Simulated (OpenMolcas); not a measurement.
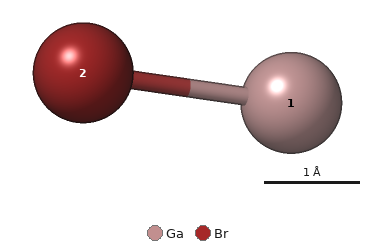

Fig. 1: The structure (ball-and-stick view, seen at a tilt; atoms are numbered from 1 in the order of the input). Sticks mark near contacts. Bond lengths as drawn: Br–Ga 2.37 Å.

# Excited-state calculation of GaBr (part 1 of 3)

System: GaBr, SMILES [Ga][Br].
Method: CASPT2/6-31G (OpenMolcas 26.06).

Some settings of this run were made unusual or wrong on purpose. The geometry comes from this level: PBE0-D4/def2-TZVP.

### Input
```
* BrGa CASPT2
&gateway
coord
2
angstrom
Ga       0.000000       0.000000       0.013830
Br       0.000000       0.000000       2.388120
basis=6-31G
group=NoSym
ricd
&seward
&rasscf
fileorb=$CurrDir/step2.RasOrb
spin=1
nactel=4 0 0
inactive=31
ras2=4
ciroot=5 5 1
orblisting=Nothing
orbappear=Compact
&caspt2
multistate=all
ipea=3
```

Launch command:
```bash
export MOLCAS_MEM=1860
pymolcas step18.input > step18.log
```

### Output
```
--- Start Module: gateway ---

                                              &GATEWAY

                       available to each process: 1.9 GB of memory, 1 thread

++    Symmetry information:
      ---------------------

                    Character Table for C1

                             E
                    a        1  x, y, xy, Rz, z, xz, Ry, yz, Rx, I
--

++    Basis set information:
      ----------------------

      Basis set label: GA.6-31G.........

      Electronic valence basis set:
      ------------------
      Associated Effective Charge  31.000000 au
      Associated Actual Charge     31.000000 au
      Nuclear Model: Point charge

      Shell  nPrim  nBasis  Cartesian Spherical Contaminant
         s      22       5        X
         p      16       4        X
         d       4       2        X

      Basis set label: BR.6-31G.........

      Electronic valence basis set:
      ------------------
      Associated Effective Charge  35.000000 au
      Associated Actual Charge     35.000000 au
      Nuclear Model: Point charge

      Shell  nPrim  nBasis  Cartesian Spherical Contaminant
         s      22       5        X
         p      16       4        X
         d       4       2        X
--

++    Molecular structure info:
      -------------------------

                    ************************************************
                    **** Cartesian Coordinates / bohr, angstrom ****
                    ************************************************

     Center  Label                x              y              z                     x              y              z
        1      GA1              0.000000       0.000000       0.026135              0.000000       0.000000       0.013830
        2      BR2              0.000000       0.000000       4.512893              0.000000       0.000000       2.388120
--

            Nuclear Potential Energy            241.82272319 au

--- Stop Module: gateway /rc=_RC_ALL_IS_WELL_ ---
--- Module gateway spent 2 seconds ---

--- Start Module: seward ---

                                              &SEWARD

                       available to each process: 1.9 GB of memory, 1 thread

               SEWARD will generate:
                  Multipole Moment integrals up to order  2
                  Kinetic Energy integrals
                  Nuclear Attraction integrals (point charge)
                  One-Electron Hamiltonian integrals
                  Velocity integrals
                  Orbital angular momentum around (  0.0000   0.0000   2.4211 )
                  Velocity quadrupole around (  0.0000   0.0000   2.4211 )
                  RI decomposed two-electron repulsion integrals stored Cholesky style
                   - acCD auxiliary basis
                   - CD Threshold:   1.00E-04

                   Integrals are discarded if absolute value <: 1.00E-14
                   Integral cutoff threshold is set to       <: 1.00E-16

            Nuclear Potential Energy            241.82272319 au

      Basis set specifications :
      Symmetry species         a
      Basis functions           58

--- Stop Module: seward /rc=_RC_ALL_IS_WELL_ ---

--- Start Module: rasscf ---

                                              &RASSCF

                       available to each process: 1.9 GB of memory, 1 thread

      Header of the ONEINT file:
      --------------------------

      OrdInt status: non-squared

      Cartesian coordinates in angstrom:
      -----------------------------------------------------
      No.  Label        X            Y            Z
      -----------------------------------------------------
       1   GA1        0.00000000   0.00000000   0.01383000
       2   BR2        0.00000000   0.00000000   2.38812000
      -----------------------------------------------------
      Nuclear repulsion energy =  241.82272319

++    Wave function specifications:
      -----------------------------

      Number of closed shell electrons          62
      Number of electrons in active shells       4
      Max number of holes in RAS1 space          0
      Max nr of electrons in RAS3 space          0
      Number of inactive orbitals               31
      Number of active orbitals                  4
      Number of secondary orbitals              23
      Spin quantum number                      0.0
      State symmetry                             1
--

++    Orbital specifications:
      -----------------------

      Symmetry species                           1
                                                 a
      Frozen orbitals                            0
      Inactive orbitals                         31
      Active orbitals                            4
      RAS1 orbitals                              0
      RAS2 orbitals                              4
      RAS3 orbitals                              0
      Secondary orbitals                        23
      Deleted orbitals                           0
      Number of basis functions                 58
--

++    CI expansion specifications:
      ----------------------------

      Number of CSFs                            20
      Number of spin combinations               21
      Number of determinants                    36
      Number of root(s) required                 5
      Root chosen for geometry opt.              5
      CI roots used                              1     2     3     4     5
      weights                                0.200 0.200 0.200 0.200 0.200
      highest root included in the CI            5
      max. size of the explicit Hamiltonian     20
--

++    Optimization specifications:
      ----------------------------

      RASSCF algorithm: LK RI/DF
      Maximum number of macro iterations       200
      Maximum number of SX iterations          100
      Threshold for RASSCF energy            1.000E-08
      Threshold for max MO rotation          1.000E-01
      Threshold for max BLB element          1.000E-04
      Level shift parameter                  5.000E-01
      Make Quasi-Newton update
--

      The MO-coefficients are taken from the file:
      step2.RasOrb
      Title: RASSCF average (pseudo-natural) orbitals

      Total molecular charge    0.00

      ************************************************************************************************************************
      *                                            Wave function control section                                             *
      ************************************************************************************************************************

                                         RASSCF iterations: Energy and convergence statistics
                                         ----------------------------------------------------

          iter iter root      energy       change     param      element    value   shift minimum  type update hh:mm:ss
 Nr of preliminary CI iterations:   1
      Total energies have been shifted. Add                -4000.00 au
        1   1    3    0  -494.89151393    0.00E+00  -3.75E-06   29  51 1 -4.32E-06   0.34   0.00    SX    NO    0:00:00
        2   1    3    0  -494.89151393   -4.55E-11   2.63E-06   20  52 1  1.52E-06   0.34   0.00    SX    NO    0:00:00
        3   1    2    0  -494.89151393   -1.73E-11   1.85E-06   31  34 1 -8.86E-07   0.34   0.00    SX    NO    0:00:00
        4   1    2    0  -494.89151393   -1.64E-11   1.42E-06   31  34 1 -5.45E-07   0.34   0.00    SX    NO    0:00:00
      Convergence after  4 iterations
        5   1    2    0  -494.89151393   -2.73E-12   1.42E-06   31  34 1 -3.49E-07   0.34   0.00    SX    NO    0:00:00

      ************************************************************************************************************************
                                                      Wave function printout:
                       occupation of active orbitals, and spin coupling of open shells (u,d: Spin up or down)
      ************************************************************************************************************************

      Note: transformation to natural orbitals
      has been made, which may change the order of the CSFs.

      printout of CI-coefficients larger than  0.05 for root  1
      energy=   -4495.022246
      conf/sym  1111     Coeff  Weight
             1  2200   0.96846 0.93792
             5  u20d  -0.24084 0.05800

      printout of CI-coefficients larger than  0.05 for root  2
      energy=   -4494.874241
      conf/sym  1111     Coeff  Weight
             2  2ud0   0.99858 0.99717
            15  uudd  -0.05061 0.00256

      printout of CI-coefficients larger than  0.05 for root  3
      energy=   -4494.874067
      conf/sym  1111     Coeff  Weight
             3  2u0d   0.99991 0.99983

      printout of CI-coefficients larger than  0.05 for root  4
      energy=   -4494.852725
      conf/sym  1111     Coeff  Weight
             4  u2d0  -0.99932 0.99863

      printout of CI-coefficients larger than  0.05 for root  5
      energy=   -4494.834291
      conf/sym  1111     Coeff  Weight
             1  2200  -0.24026 0.05772
             5  u20d  -0.96926 0.93947

      Natural orbitals and occupation numbers for root  1
      sym 1:   1.995927   1.992385   0.003800   0.007887

      Natural orbitals and occupation numbers for root  2
      sym 1:   1.999565   1.000000   1.000000   0.000435

      Natural orbitals and occupation numbers for root  3
      sym 1:   1.999968   1.000000   0.000061   0.999971

      Natural orbitals and occupation numbers for root  4
      sym 1:   1.000047   1.998509   1.000000   0.001444

      Natural orbitals and occupation numbers for root  5
      sym 1:   1.386384   1.997271   0.002445   0.613900

      ************************************************************************************************************************
      *                                                    Final results                                                     *
      ************************************************************************************************************************

++    Final optimization conditions:
      ------------------------------

      Average CI energy                           -4494.89151393
      RASSCF energy for state  5                  -4494.83429080
      Super-CI energy                                -0.00000000
      RASSCF energy change                           -0.00000000
      Max change in MO coefficients               1.631E-06
      Max non-diagonal density matrix element     1.424E-06
      Maximum BLB matrix element                 -3.494E-07
      (orbital pair  31,  34 in symmetry   1)
      Norm of electronic gradient            7.607E-02
--

      Final state energy(ies):
      ------------------------

::    RASSCF root number  1 Total energy:  -4495.02224622
::    RASSCF root number  2 Total energy:  -4494.87424105
::    RASSCF root number  3 Total energy:  -4494.87406705
::    RASSCF root number  4 Total energy:  -4494.85272455
::    RASSCF root number  5 Total energy:  -4494.83429080
      Von Neumann Entropy (Root   1) =  0.05709

      Mulliken population analysis for root number:  1
      -----------------------------------------------

++    Molecular charges:
      ------------------

      Mulliken charges per centre
      ---------------------------

                GA1     BR2
      Total   30.4879 35.5121

      N-E      0.5121 -0.5121

      Total electronic charge=   66.000000

      Total            charge=   -0.000000
--

      Expectation values of various properties for root number:  1
      -----------------------------------------------------------

++    Molecular properties:
      ---------------------

      Charge (e):
                      =   -0.0000
      Dipole Moment (debye):
      Origin of the operator (angstrom)=    0.0000    0.0000    1.2812
                   X=  8.5182E-13               Y=  8.9883E-13               Z= -5.2838E+00           Total=  5.2838E+00
      Quadrupole Moment (debye*angstrom):
      Origin of the operator (angstrom)=    0.0000    0.0000    1.2812
                  XX= -3.3908E+01              XY=  1.7222E-02              XZ= -2.0528E-12              YY= -3.3333E+01
                  YZ= -1.1262E-13              ZZ= -3.6593E+01
      In traceless form (debye*angstrom)
                  XX=  1.0552E+00              XY=  2.5833E-02              XZ= -3.0792E-12              YY=  1.9173E+00
                  YZ= -1.6893E-13              ZZ= -2.9725E+00
--

      Von Neumann Entropy (Root   2) =  1.00296

      Mulliken population analysis for root number:  2
      -----------------------------------------------

++    Molecular charges:
      ------------------

      Mulliken charges per centre
      ---------------------------

                GA1     BR2
      Total   30.9767 35.0233

      N-E      0.0233 -0.0233

      Total electronic charge=   66.000000

      Total            charge=   -0.000000
--

      Expectation values of various properties for root number:  2
      -----------------------------------------------------------

++    Molecular properties:
      ---------------------

      Charge (e):
                      =   -0.0000
      Dipole Moment (debye):
      Origin of the operator (angstrom)=    0.0000    0.0000    1.2812
                   X=  1.9424E-12               Y=  2.3913E-12               Z=  2.5889E-02           Total=  2.5889E-02
      Quadrupole Moment (debye*angstrom):
      Origin of the operator (angstrom)=    0.0000    0.0000    1.2812
                  XX= -3.4798E+01              XY= -2.2974E-01              XZ= -7.9269E-12              YY= -4.2464E+01
                  YZ= -1.0019E-12              ZZ= -3.4792E+01
      In traceless form (debye*angstrom)
                  XX=  3.8305E+00              XY= -3.4461E-01              XZ= -1.1890E-11              YY= -7.6693E+00
                  YZ= -1.5028E-12              ZZ=  3.8389E+00
--

      Von Neumann Entropy (Root   3) =  1.00049

      Mulliken population analysis for root number:  3
      -----------------------------------------------

++    Molecular charges:
      ------------------

      Mulliken charges per centre
      ---------------------------

                GA1     BR2
      Total   30.9691 35.0309

      N-E      0.0309 -0.0309

      Total electronic charge=   66.000000

      Total            charge=   -0.000000
--

      Expectation values of various properties for root number:  3
      -----------------------------------------------------------

++    Molecular properties:
      ---------------------

      Charge (e):
                      =   -0.0000
      Dipole Moment (debye):
      Origin of the operator (angstrom)=    0.0000    0.0000    1.2812
                   X= -1.2157E-12               Y=  1.8077E-12               Z= -2.8728E-02           Total=  2.8728E-02
      Quadrupole Moment (debye*angstrom):
      Origin of the operator (angstrom)=    0.0000    0.0000    1.2812
                  XX= -4.2533E+01              XY=  2.3287E-01              XZ=  6.2086E-13              YY= -3.4762E+01
                  YZ= -6.2722E-13              ZZ= -3.4957E+01
      In traceless form (debye*angstrom)
                  XX= -7.6734E+00              XY=  3.4931E-01              XZ=  9.3128E-13              YY=  3.9831E+00
                  YZ= -9.4084E-13              ZZ=  3.6904E+00
--

      Von Neumann Entropy (Root   4) =  1.00860

      Mulliken population analysis for root number:  4
      -----------------------------------------------

++    Molecular charges:
      ------------------

      Mulliken charges per centre
      ---------------------------

                GA1     BR2
      Total   31.3101 34.6899

      N-E     -0.3101  0.3101

      Total electronic charge=   66.000000

      Total            charge=   -0.000000
--

      Expectation values of various properties for root number:  4
      -----------------------------------------------------------

++    Molecular properties:
      ---------------------

      Charge (e):
                      =   -0.0000
      Dipole Moment (debye):
      Origin of the operator (angstrom)=    0.0000    0.0000    1.2812
                   X=  2.5115E-11               Y=  8.8974E-12               Z=  4.6477E+00           Total=  4.6477E+00
      Quadrupole Moment (debye*angstrom):
      Origin of the operator (angstrom)=    0.0000    0.0000    1.2812
                  XX= -3.2523E+01              XY= -3.1778E-01              XZ= -4.5040E-11              YY= -4.3128E+01
                  YZ= -1.5857E-11              ZZ= -4.2133E+01
      In traceless form (debye*angstrom)
                  XX=  1.0107E+01              XY= -4.7667E-01              XZ= -6.7559E-11              YY= -5.7999E+00
                  YZ= -2.3785E-11              ZZ= -4.3074E+00
--

      Von Neumann Entropy (Root   5) =  0.90329

      Mulliken population analysis for root number:  5
      -----------------------------------------------

++    Molecular charges:
      ------------------

      Mulliken charges per centre
      ---------------------------

                GA1     BR2
      Total   31.1585 34.8415

      N-E     -0.1585  0.1585

      Total electronic charge=   66.000000

      Total            charge=   -0.000000
--

      Expectation values of various properties for root number:  5
      -----------------------------------------------------------

++    Molecular properties:
      ---------------------
```

The OpenMolcas run behind this (2 atoms in its input) took 5.4 s of wall time on one thread of Arm Neoverse V2. The host was shared, so the time is rough.
